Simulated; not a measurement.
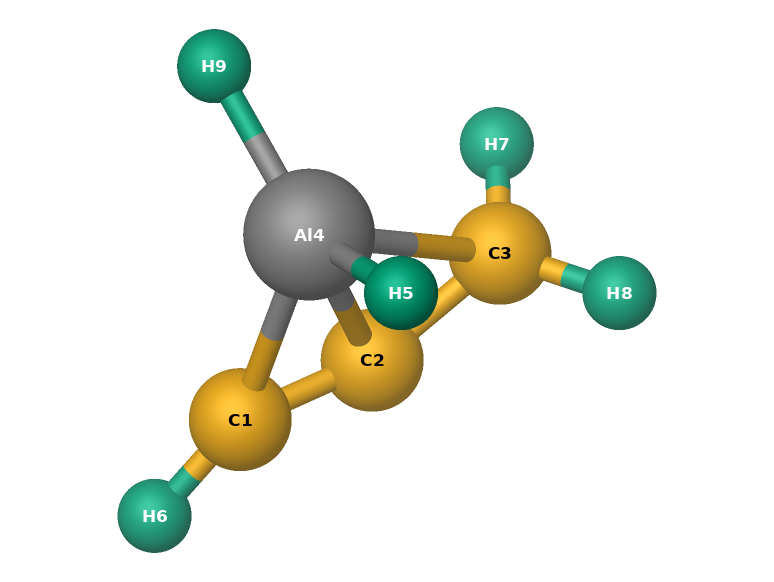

Atoms carry their numbers in the input. Computed geometry: PBE0-D4/def2-TZVP optimisation. No frequency run is at hand to confirm it as a minimum.

List the bonds and their lengths.

```
  bond  length (Å)
 C1–C2       1.271
C1–Al4       2.043
 C1–H6       1.076
 C2–C3       1.351
C2–Al4       2.093
C3–Al4       2.332
 C3–H7       1.085
 C3–H8       1.085
Al4–H5       1.581
Al4–H9       1.581
```

The PBE0-D4/def2-TZVP run behind this (9 atoms in its input) took 33 s (wall time) on 2 threads of Arm Neoverse V2. The host was shared, and the program was a development build.
